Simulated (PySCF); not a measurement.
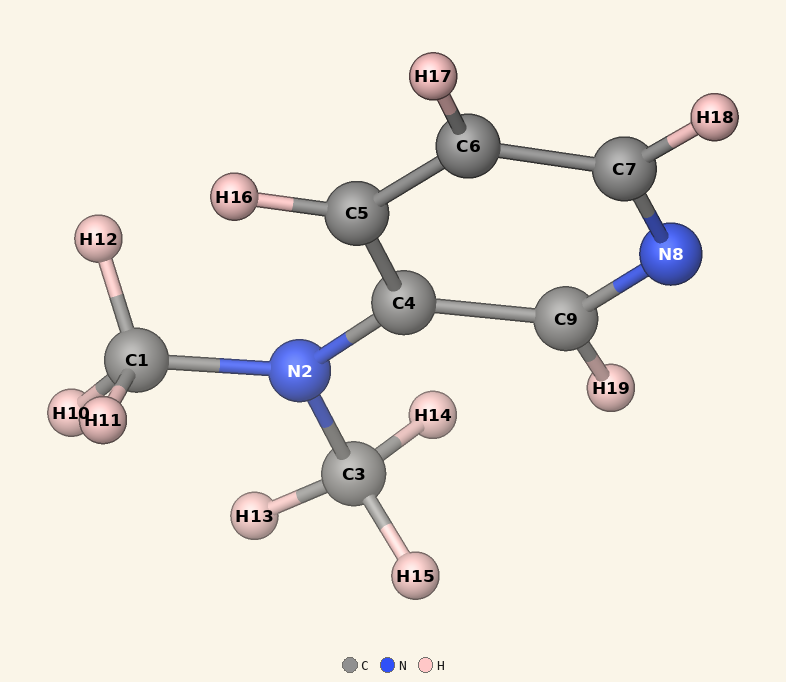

Atoms fade into the background with distance from the viewer. The computed structure is the end point of a PBE0-D3(BJ)/def2-SVP optimisation. No frequency run is at hand to confirm it as a minimum.

### How is the 6-membered ring C4–C5–C6–C7–N8–C9 puckered?

It is planar. The Cremer–Pople amplitude Q is 0.01 Å.

### Give the torsion angles round the ring, beginning with the bond from its second to its third atom.

0°, 0°, 0°, 0°, −1°, 1°.

The PBE0-D3(BJ)/def2-SVP geometry optimisation behind this (19 atoms in its input) needed 79 s on one thread (processor not recorded).
